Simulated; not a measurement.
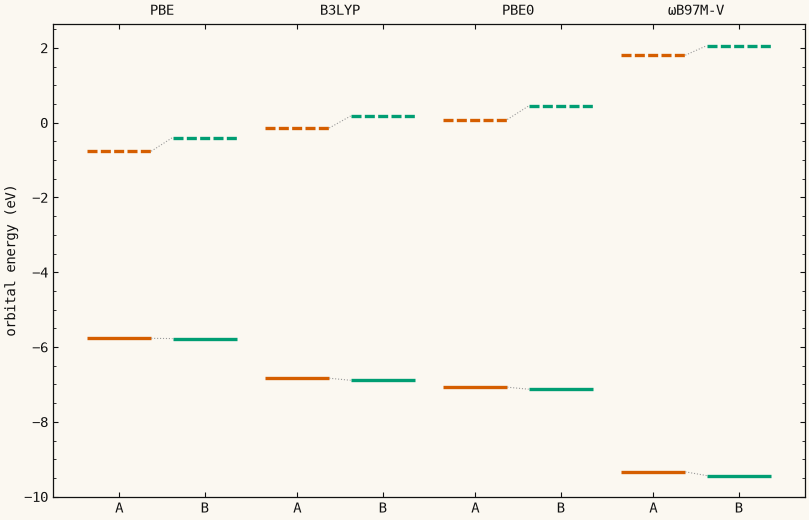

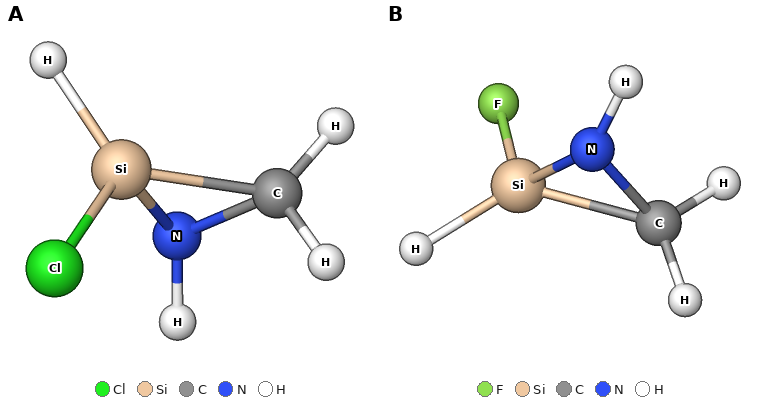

One change: A, CH₄ClNSi (SMILES Cl[Si@H]1CN1), becomes B, CH₄FNSi (SMILES F[Si@H]1CN1). Cl on Si is replaced by F. HOMO (solid) and LUMO (dashed) computed in def2-TZVPP at PBE0-D4/def2-TZVP geometries, both minima by their frequencies, gas phase. Empty levels above zero depend strongly on the basis.

Q: What does the change do to HOMO and LUMO?

A: PBE: the HOMO hardly moves, the LUMO rises by 0.37 eV, and the separation goes from 5.00 to 5.38 eV. B3LYP: the HOMO falls by 0.06 eV, the LUMO rises by 0.32 eV, and the separation goes from 6.69 to 7.07 eV. PBE0: the HOMO falls by 0.05 eV, the LUMO rises by 0.36 eV, and the separation goes from 7.16 to 7.57 eV. ωB97M-V: the HOMO falls by 0.10 eV, the LUMO rises by 0.25 eV, and the separation goes from 11.14 to 11.50 eV.

Q: Do the functionals agree on the effect?

A: They agree on the direction for both levels; the HOMO shift lies between −0.10 and −0.01 eV and the LUMO shift between 0.25 and 0.37 eV, while the separations themselves differ by up to 6.1 eV between functionals.
